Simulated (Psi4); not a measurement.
# [C3H3]− (SMILES [C-]#CC) at wB97M-V/def2-TZVP

What is the energy change on altering one bond length of [C3H3]− at wB97M-V/def2-TZVP? 

The results are computed with Psi4 1.11.

2 further runs of the same task are left out: 2 that didn't finish.

## 1. Starting point

[C3H3]− has 6 atoms, charge -1, and is taken as a singlet. As SMILES, `[C-]#CC`. The coordinates come from a GFN2-xTB relaxation.

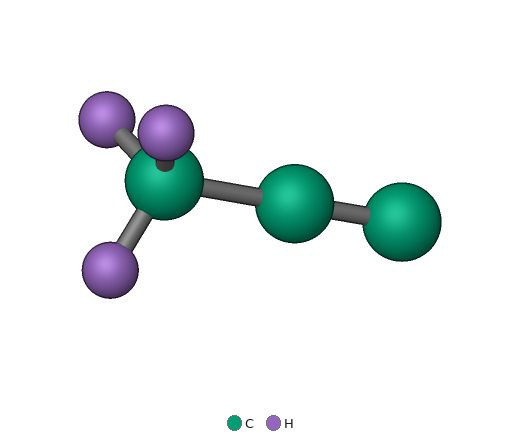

The structure, seen from a chosen angle (carbon teal, hydrogen purple).

## 2. The energy at wB97M-V/def2-TZVP

calc.py reads:

```python
import psi4

psi4.set_memory('1600 MB')
psi4.set_num_threads(1)
psi4.core.set_output_file('run.log', False)

mol = psi4.geometry("""
-1 1
C      0.201240    -1.998200     0.964310
C      0.087170    -0.896470     0.432920
C     -0.044280     0.441560    -0.213210
H     -0.895410     0.483420    -0.921810
H      0.860510     0.720060    -0.789080
H     -0.209240     1.249630     0.526870
units angstrom
symmetry c1
no_reorient
no_com
""")

psi4.set_options({
    'basis': 'def2-TZVP',
    'puream': True,
    'e_convergence': 1e-09,
    'd_convergence': 1e-08,
    'scf_type': 'pk',
    'dft_radial_points': 99,
    'dft_spherical_points': 590,
})

result, w = psi4.energy("wb97m-v", molecule=mol, return_wfn=True)
print(f'wb97m-v energy: {result:.10f} Eh')
```

The run is started by

```
$ python calc.py
```

run.log:

```text
[...]
  Running in c1 symmetry.
[...]
  Nuclear repulsion =   52.046540733745957
[...]
  Multiplicity = 1
[...]
  Nalpha       = 11
  Nbeta        = 11
[...]
    Number of basis functions: 111
[...]
   @RKS iter   1:  -115.72802316094129   -7.30065e-01   6.24226e-03 ADIIS/DIIS
[...]
   @RKS iter  11:  -116.01868092653076   -1.12692e-11   4.00582e-09 DIIS
[...]
    Orbital Energies [Eh]
    ---------------------
    Doubly Occupied:
       1A    -10.183203     2A    -10.064911     3A    -10.051198
       4A     -0.676817     5A     -0.560302     6A     -0.358182
       7A     -0.341476     8A     -0.341432     9A     -0.108569
      10A     -0.102203    11A     -0.102198
[...]
  @RKS Final Energy:  -116.01868092653076
   => Energetics <=
    Nuclear Repulsion Energy =             52.0465407337459567
    One-Electron Energy =                -262.7842233899690427
    Two-Electron Energy =                 106.7833429170256920
    DFT Exchange-Correlation Energy =     -12.1518003532880954
    Empirical Dispersion Energy =           0.0000000000000000
    VV10 Nonlocal Energy =                  0.0874591659547285
    Total Energy =                       -116.0186809265307630
[...]
 Multipole Moments:
 ------------------------------------------------------------------------------------
     Multipole            Electronic (a.u.)      Nuclear  (a.u.)        Total (a.u.)
 ------------------------------------------------------------------------------------
 L = 1.  Multiply by 2.5417464519 to convert [e a0] to [Debye]
 Dipole X            :         -2.6661832            2.3066753           -0.3595079
 Dipole Y            :         26.7786660          -23.1785303            3.6001357
 Dipole Z            :        -12.9249994           11.1873676           -1.7376318
 Magnitude           :                                                    4.0136750
[...]
```

Standard output:

```text
wb97m-v energy: -116.0186809265 Eh
```

Run time: 73 s. Hardware: 1 thread of Intel Xeon 6975P-C (Granite Rapids), shared host; peak memory 0.78 GiB.

## 3. The distorted shape at the same level

c3h3.xyz reads:

```xyz
6
C3H3
C      0.626788    -2.019129     1.318596
C      0.512718    -0.917399     0.787206
C      0.381268     0.420631     0.141076
H     -0.895410     0.483420    -0.921810
H      1.286058     0.699131    -0.434794
H      0.216308     1.228701     0.881156
```

run_ase.py reads:

```python
import numpy as np
from ase.calculators.psi4 import Psi4
from ase.io import read

a = read('c3h3.xyz')
calc = Psi4(atoms=a, method='wb97m-v', basis='def2-TZVP', memory='1600MB', num_threads=1, charge=-1, multiplicity=1, label='psi4-calc')
calc.psi4.set_options({'puream': True, 'e_convergence': 1e-09, 'd_convergence': 1e-08, 'scf_type': 'pk', 'dft_radial_points': 99, 'dft_spherical_points': 590})
a.calc = calc

print(f'energy: {a.get_potential_energy():.6f} eV')
```

The run is started by

```
$ python run_ase.py
```

psi4-calc.dat:

```text
[...]
  Running in c1 symmetry.
[...]
  Nuclear repulsion =   50.615294391877541
[...]
  Multiplicity = 1
[...]
  Nalpha       = 11
  Nbeta        = 11
[...]
    Number of basis functions: 111
[...]
   @RKS iter   1:  -115.59261193596575   -7.93650e-01   6.50980e-03 ADIIS/DIIS
[...]
   @RKS iter  13:  -115.94902859503610   -1.34719e-11   4.79185e-09 DIIS
[...]
    Orbital Energies [Eh]
    ---------------------
    Doubly Occupied:
       1A    -10.231009     2A    -10.082281     3A    -10.071857
       4A     -0.672643     5A     -0.569972     6A     -0.369633
       7A     -0.352587     8A     -0.266546     9A     -0.125416
      10A     -0.117855    11A     -0.112839
[...]
  @RKS Final Energy:  -115.94902859503610
   => Energetics <=
    Nuclear Repulsion Energy =             50.6152943918775406
    One-Electron Energy =                -259.6773251889711673
    Two-Electron Energy =                 105.0756291896931316
    DFT Exchange-Correlation Energy =     -12.0500288136959544
    Empirical Dispersion Energy =           0.0000000000000000
    VV10 Nonlocal Energy =                  0.0874018260603581
    Total Energy =                       -115.9490285950360970
[...]
 Multipole Moments:
 ------------------------------------------------------------------------------------
     Multipole            Electronic (a.u.)      Nuclear  (a.u.)        Total (a.u.)
 ------------------------------------------------------------------------------------
 L = 1.  Multiply by 2.5417464519 to convert [e a0] to [Debye]
 Dipole X            :          0.9471193           -0.7903026            0.1568167
 Dipole Y            :         -2.3036960            4.2611752            1.9574792
 Dipole Z            :          1.6963507           -2.3543652           -0.6580145
 Magnitude           :                                                    2.0710624
[...]
```

On the terminal:

```text
energy: -3155.133776 eV
```

Wall time 79 s (1 thread of Intel Xeon 6975P-C (Granite Rapids), shared host); peak memory 0.8 GiB.

## 4. What came out

At wB97M-V/def2-TZVP:

| quantity | value |
| --- | --- |
| first shape: total energy | -116.01868 Eh |
| first shape: HOMO energy | -2.78 eV |
| first shape: LUMO energy | 6.80 eV |
| first shape: HOMO–LUMO gap (to an unbound level, set by the basis) | 9.58 eV |
| distorted shape: total energy | -115.94903 Eh |
| distorted shape: HOMO energy | -3.07 eV |
| distorted shape: LUMO energy | 5.67 eV |
| distorted shape: HOMO–LUMO gap (to an unbound level, set by the basis) | 8.74 eV |
| energy change with the C3–H4 bond stretched from 1.108 to 1.662 Å | 1.895 eV |

What this shows: With the C3–H4 bond stretched from 1.108 to 1.662 Å the energy rises by 1.90 eV (44 kcal/mol). The first shape isn't relaxed at this level, so the change isn't measured from a minimum.
